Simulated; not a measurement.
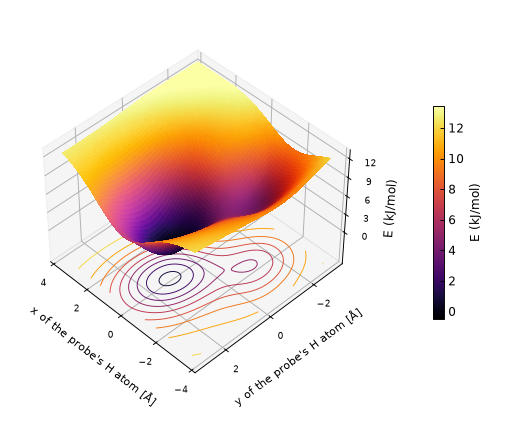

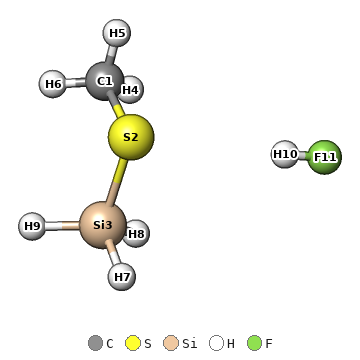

Energy landscape of CH₆SSi (SMILES CS[SiH3]) with the probe HF. The probe is moved over a plane parallel to the molecule's main plane, 3.32 Å above it. Coordinates scanned: (1) x of the probe's H atom; (2) y of the probe's H atom. Nothing is relaxed (molecule and probe rigid, the probe upright with H nearest the plane). The grid has 11 × 9 points. Points are written as (first, second). All energies are given in kJ/mol relative to the lowest grid point. The calculation used an electronic-structure code, RKS PBE-D4/def2-SVPD.

The picture shows a relief with its contours projected below, any walls above the top of the colour scale cut off. Between grid points the surface is interpolated. The second picture is the structure at the lowest point.

What does the map say about the system?

The lowest grid point is at (0.00 Å, 1.46 Å). The bottom of the well lies between grid points, at about (0.11 Å, 1.10 Å), about 0.48 kJ/mol lower on the interpolated surface. The highest grid point, (3.65 Å, −2.92 Å), lies 14.0 kJ/mol above the lowest. Fitted over the points near the minimum, the curvatures are about 0.065 and 0.085 eV/Å² along the soft and the stiff direction.

Grid values (kJ/mol):

```
y of the probe's H atom ↓, x of the probe's H atom →  −3.65  −2.92  −2.19  −1.46  −0.73  0.00  0.73  1.46  2.19  2.92  3.65
                                                2.92   12.1   11.5   10.6    9.0    7.3   6.2   6.5   8.1  10.1  11.7  12.6
                                                2.19   11.7   10.9    9.6    7.4    4.6   2.8   3.4   6.0   9.1  11.3  12.6
                                                1.46   11.3   10.3    8.8    6.0    2.4   0.0   1.1   4.8   8.6  11.2  12.7
                                                0.73   10.9    9.6    8.0    5.4    2.0   0.0   1.5   5.3   8.9  11.5  12.9
                                                0.00   10.4    8.7    6.9    5.1    3.6   3.1   4.7   7.4  10.1  12.0  13.2
                                               −0.73   10.2    7.9    5.5    4.4    5.2   6.7   8.4   9.9  11.4  12.7  13.5
                                               −1.46   10.5    8.1    5.4    4.6    6.6   9.0  10.7  11.6  12.6  13.3  13.7
                                               −2.19   11.2    9.3    7.4    7.0    8.6  10.6  12.0  12.7  13.3  13.6  13.9
                                               −2.92   12.1   11.0   10.0    9.8   10.7  11.9  12.9  13.4  13.7  13.9  14.0
```

The whole map (99 points run) took 9.3 min on 1 thread of Arm Neoverse V2 (shared host).
